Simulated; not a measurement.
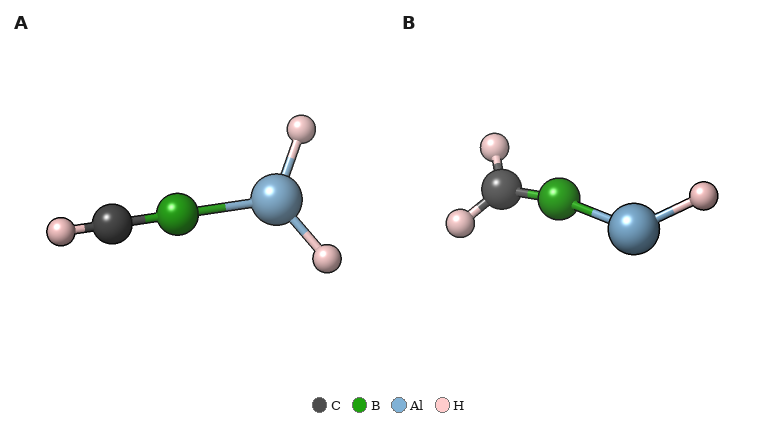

2 stationary structures of one formula. Charge 0, doublet. Geometries: PBE0-D4/def2-TZVP. Electronic energies: UHF-CCSD(T) (frozen core)/def2-TZVPP, without zero-point energy. No frequency run is at hand to confirm each as a minimum.

**Which is lowest in energy, and by how much?**

B is lowest; A lies 18.0 kcal/mol above it.

The determinant isn't a pure spin state (⟨S²⟩ up to 0.94).

Of two timed runs behind this (CCSD(T)/def2-TZVPP; inputs of 6 atoms), the shorter took 32 s of wall time and the longer 33 s, on 2 threads of Arm Neoverse V2. The hosts were shared, and the program was a development build.
